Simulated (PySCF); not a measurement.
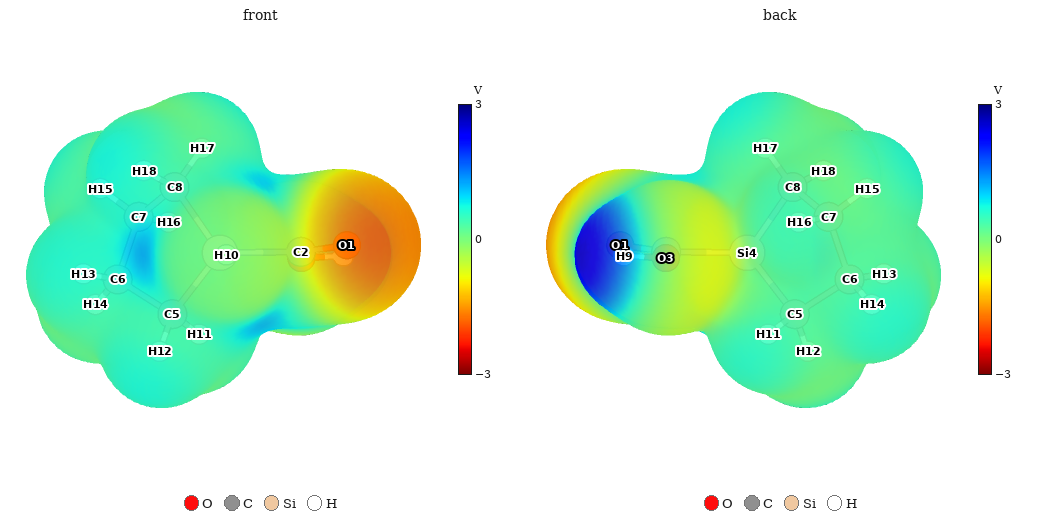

The picture shows: C$_{5}$H$_{10}$O$_{2}$Si. The molecular electrostatic potential painted on the density surface at 0.002 e/bohr³, seen from the front and from behind; red is negative and blue positive.

Geometry: PBE0-D3(BJ)/def2-SVP.

Theory: PBE0/pcSseg-1, SCF density, gas phase, non-relativistic in PySCF.

```yaml
atoms:
  - { symbol: O, position_ang: [3.2651, -1.1610, 0.5620] }
  - { symbol: C, position_ang: [2.2882, -0.6640, 0.0651] }
  - { symbol: O, position_ang: [2.3667, 0.1304, -1.0231] }
  - { symbol: Si, position_ang: [0.4746, -0.8314, 0.7003] }
  - { symbol: C, position_ang: [-0.7407, -1.0859, -0.7327] }
  - { symbol: C, position_ang: [-1.7499, 0.0629, -0.5565] }
  - { symbol: C, position_ang: [-1.0138, 1.2887, -0.0076] }
  - { symbol: C, position_ang: [-0.1995, 0.8596, 1.2233] }
  - { symbol: H, position_ang: [3.3091, 0.1863, -1.2606] }
  - { symbol: H, position_ang: [0.4978, -1.8783, 1.7607] }
  - { symbol: H, position_ang: [-0.1816, -0.9657, -1.6756] }
  - { symbol: H, position_ang: [-1.2154, -2.0778, -0.7602] }
  - { symbol: H, position_ang: [-2.5289, -0.2394, 0.1660] }
  - { symbol: H, position_ang: [-2.2726, 0.2958, -1.4983] }
  - { symbol: H, position_ang: [-1.7121, 2.1090, 0.2257] }
  - { symbol: H, position_ang: [-0.3244, 1.6689, -0.7819] }
  - { symbol: H, position_ang: [0.5696, 1.5915, 1.5108] }
  - { symbol: H, position_ang: [-0.8602, 0.7232, 2.0971] }
```

### Which sites attract a positive test charge, and which a negative one?

A positive charge is drawn to the negative regions and a negative charge to the positive ones. The most negative region (about −1.7 V) lies over O1, the most positive (about +2.4 V) over H9. O1 is a likely acceptor of a hydrogen bond.

### How polar is the molecule by this calculation?

Its dipole moment is 2.26 D.

The PBE0/pcSseg-1 NMR shielding run behind this (18 atoms in its input) took 72 s on one thread of Arm Neoverse N1, with a peak memory of 1 GiB. The host was shared with other jobs.
